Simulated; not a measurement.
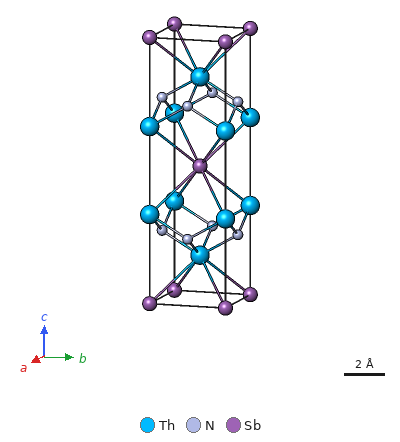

Figure 1. The input geometry (ball-and-stick view of the cell 2 times as large as that of the calculation, set on its symmetry axes, seen slightly off an axis).

# Single-point calculation of Th2SbN2

The run: single-point calculation of Th2SbN2 (I4/mmm, 5 atoms in the cell). Method and program: DFT, PBE, plane waves, PAW, no spin polarisation.

The structure was built on a prototype by a generator; it need not be a known phase.

Input file:
```yaml
crystal:
  lattice:
    - [-2.016508994235, 2.016508994235, 6.838880974435]
    - [2.016508994235, -2.016508994235, 6.838880974435]
    - [2.016508994235, 2.016508994235, -6.838880974435]
  atoms:
    - { symbol: Th, position: [0.3348487902102, 0.3348487902102, 1.294491031027e-35] }
    - { symbol: Th, position: [0.6651512097898, 0.6651512097898, 1.509354270316e-35] }
    - { symbol: "N", position: [0.75, 0.25, 0.5] }
    - { symbol: "N", position: [0.25, 0.75, 0.5] }
    - { symbol: Sb, position: [-2.648006694487e-20, -2.648006694487e-20, 1.606630840479e-35] }
  symmetry: { detect: false }
basis:
  ecutwfc: 420
  ecutrho_ratio: 4
kpoints:
  mp_grid: { grid: [8, 8, 8] }
hamiltonian:
  xc: pbe
scf:
  occupations: { method: gaussian, width: 0.05 }
output:
  forces: true
  stress: true
```

Machine: 8 threads of Arm Neoverse N1, 24 GiB of memory available, shared host.

Launched with:
```bash
dft run input.yaml --threads 8 --pin off --max-ram 12288MiB --backend cpu --events-out ev --progress --plain --runs-dir out
```

Output:
```
basis.fft_grid_basis auto: the FFT boxes are laid along the combinations [[1, 0, 1], [0, 1, 1], [0, 0, 1]] of the cell's own vectors, 4.033, 4.033 and 7.410 Å long. The dense box has 27×27×50 points. Along the cell's own vectors, as sized, it would have 50×50×50, 3.43 times as many. Of the 16 symmetry operations that the crystal satisfies within crystal.symmetry.tolerance (time reversal apart; of a slab, those that keep its plane) the dense box along the cell's own vectors carries 16, and the one as laid loses 12 of those. basis.fft_grid_basis: typed keeps the cell's own vectors: state it where this run's energies or levels are differenced outside the engine with another run's, or held beside a run that keeps those vectors.
Engine: dft, aarch64-unknown-linux-gnu
Pseudopotentials: kind: paw
Pseudopotential: Th, paw, valence charge 12, recommended cutoff 420 eV (normal), Th.paw
Pseudopotential: N, paw, valence charge 5, recommended cutoff 420 eV (normal), N.paw
Pseudopotential: Sb, paw, valence charge 15, recommended cutoff 420 eV (normal), Sb.paw
Functional definition: PBE
  parameter kappa = 0.804
  parameter beta = 0.06672455060314922
  exchange = pbe_x(kappa = kappa, mu = beta*pi^2/3)
  correlation = pbe_c(beta = beta)
Crystal: 5 atoms, lattice volume = 111.236 Å³
Basis set: ecut = 420 eV, 2203 PW (Γ), FFT grids on a1+a3, a2+a3, a3, exchange–correlation on 54×54×100 points (8 copies of the dense FFT grid, shifted against one another)
Bands: 30, of which v1, the nominal top of the filled ones, is band 25 counted from 1 (24 counted from 0)
Symmetry: 1 space group operations
k-points: 260 of 512 (time reversal used)
Non-local potential: Th, projectors of the file, l = 0: 3, l = 1: 2, l = 2: 2, l = 3: 3
Non-local potential: N, projectors of the file, l = 0: 2, l = 1: 2, l = 2: 1
Non-local potential: Sb, projectors of the file, l = 0: 2, l = 1: 2, l = 2: 2, l = 3: 2
PAW form: soft (Blöchl's): semilocal exchange-correlation on the pseudo side does not see the compensation charge
PAW one-centre angular grid: Th, 590 points (default); XC on 64 Gauss nodes
PAW one-centre angular grid: N, 110 points (default); XC on 64 Gauss nodes
PAW one-centre angular grid: Sb, 590 points (default); XC on 64 Gauss nodes
Initial density: superposition of atomic densities (neutral atoms: chi_scale 0, normalization atom), corrected by the library's trained network
Initial wavefunctions: pseudopotential atomic-orbital guess
Functional: x = pbe(κ = 0.804, μ = 0.2195149727645171), c = pbe(β = 0.06672455060314922)
SCF iter   1: F=—  HF=-33727.371294 eV  |F-HF|=—  |Δ(HF+E_count)|=         —  Δρ=3.23e-3  dr2=4.89e-3  ethr=1.77e-3  ⟨swp⟩=6.0  Hψ=36189  notcnv=0
preconditioner: auto → Kerker (q_TF=auto, 2.380 Å⁻¹)  [metal: Δε(μ)=0.023 eV  Ē_g=11.134 eV  σ=0.050 eV  W_gap=0.26  n_scr=24 (ndim 8)  ℏωp=20.8 eV  f_vac=0.000  D(μ)=2.58/eV (n_scr^D=12)]
SCF iter   2: F=—  HF=-33727.375494 eV  |F-HF|=—  |Δ(HF+E_count)|=   4.20e-3  Δρ=1.86e-3  dr2=1.86e-3  ethr=9.98e-6  ⟨swp⟩=2.2  Hψ=16703  notcnv=0  defer=67
SCF iter   3: F=—  HF=-33727.377644 eV  |F-HF|=—  |Δ(HF+E_count)|=   2.15e-3  Δρ=6.82e-4  dr2=5.06e-4  ethr=3.80e-6  ⟨swp⟩=2.0  Hψ=13356  notcnv=0  defer=69
SCF iter   4: F=—  HF=-33727.377653 eV  |F-HF|=—  |Δ(HF+E_count)|=   8.23e-6  Δρ=1.82e-4  dr2=6.71e-5  ethr=1.03e-6  ⟨swp⟩=2.0  Hψ=10486  notcnv=0  defer=67
SCF iter   5: F=—  HF=-33727.377676 eV  |F-HF|=—  |Δ(HF+E_count)|=   2.32e-5  Δρ=1.06e-4  dr2=1.73e-5  ethr=1.37e-7  ⟨swp⟩=2.0  Hψ=13346  notcnv=0  defer=67
SCF iter   6: F=—  HF=-33727.377670 eV  |F-HF|=—  |Δ(HF+E_count)|=   5.63e-6  Δρ=4.85e-5  dr2=5.45e-6  ethr=3.53e-8  ⟨swp⟩=2.0  Hψ=13248  notcnv=0  defer=67
SCF iter   7: F=—  HF=-33727.377669 eV  |F-HF|=—  |Δ(HF+E_count)|=   8.79e-7  Δρ=1.39e-5  dr2=5.43e-7  ethr=1.11e-8  ⟨swp⟩=2.0  Hψ=13356  notcnv=0  defer=67
SCF iter   8: F=-33727.377669 eV  HF=-33727.377669 eV  |F-HF|=6.30e-8  |Δ(HF+E_count)|=   7.14e-8  Δρ=7.46e-6  dr2=8.23e-8  ethr=2.04e-10  ⟨swp⟩=3.4  Hψ=30986  notcnv=0
SCF 1 converged in 8 iterations: F = -33727.377669 eV  dr2 = 8.23e-8
  greatest PAW one-centre occupation: 0.996 electrons in one spin orbital (limit 2), on the Sb atom at site 4 (counted from 0), in its partial waves of l = 2
```

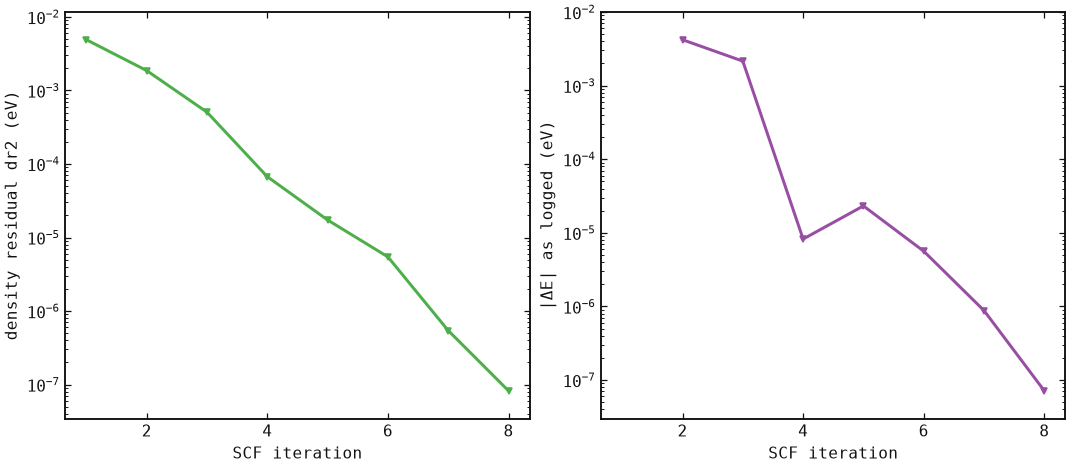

Figure 2. Convergence of the self-consistent field: density residual dr2 and size of the energy change against the SCF iteration. The residual falls at every step.

```
SCF converged after 8 iterations
Free energy (F): -33727.377669 eV
Harris-Foulkes:  -33727.377669 eV  (|F-HF|=6.30e-8)
Internal energy: -33727.374401 eV  (E = F + TS)
E sigma→0 (E₀):  -33727.376035 eV
Entropy (-TS):   -0.003268 eV (-0.654 meV/atom)
Fermi energy:    12.000238 eV
--- Per-component energies (eV) ---
  E_band       = -145.403510
  E_kinetic    = 925.925367
  E_local      = -2842.931647  (includes V_loc(G=0)·N_el)
  E_nonlocal   = 773.512957
  E_hartree    = 1116.388918
  E_xc         = -1038.453840
  E_vxc        = -606.814372  (∫ρ·V_xc dr)
  E_paw        = -28928.754360  (= ΣΔE_a)
  E_vpaw       = -627.866145  (= ΣTr[D̂ρ^β])
  E_aug_tail   = 0.000186  (compensation charges beyond the density's cutoff)
  E_ewald      = -3733.061983
  E_smearing   = -0.003268  (= −TS)
  E_closure    = 0.000000  (closes the sum)
  Σ components = -33727.377669   (vs F -33727.377669, Δ=0.00e0)
--- Forces (eV/Å), atoms counted from 1 ---
  atom   1  Th    -0.00000063    -0.00000030     0.00041608
  atom   2  Th     0.00000034     0.00000007    -0.00041636
  atom   3  N     -0.00000045     0.00000046     0.00000038
  atom   4  N      0.00000077     0.00000010     0.00000004
  atom   5  Sb     0.00000004    -0.00000011    -0.00000012
  max |Σ_I F_I| component: 2.28e-7 eV/Å
--- Stress (GPa, compression-positive) ---
        1.902135      -0.000000      -0.000002
       -0.000000       1.902135      -0.000000
       -0.000002      -0.000000       2.064588
  P = ⅓ Tr σ = 1.9563 GPa (19.563 kbar)
```

Key numbers:

| quantity | value |
| --- | --- |
| outcome | converged |
| space group (tolerance 0.01 Å) | I4/mmm (139) |
| electrons treated | 49 |
| free energy | −33727.3777 eV |
| Fermi energy | 12.000 eV |
| pressure | 1.96 GPa |
| largest force (length of the vector) | under 0.001 eV/Å |
| wall time | 20 s (CPU time 2.7 min) |
| peak memory | 0.94 GiB |

Settings chosen away from the usual ones: crystal.symmetry = {"detect": false}. Spin–orbit coupling is left out, which matters for Th. The cell holds an odd number of electrons but the run has no spin polarisation, so it comes out as a metal.
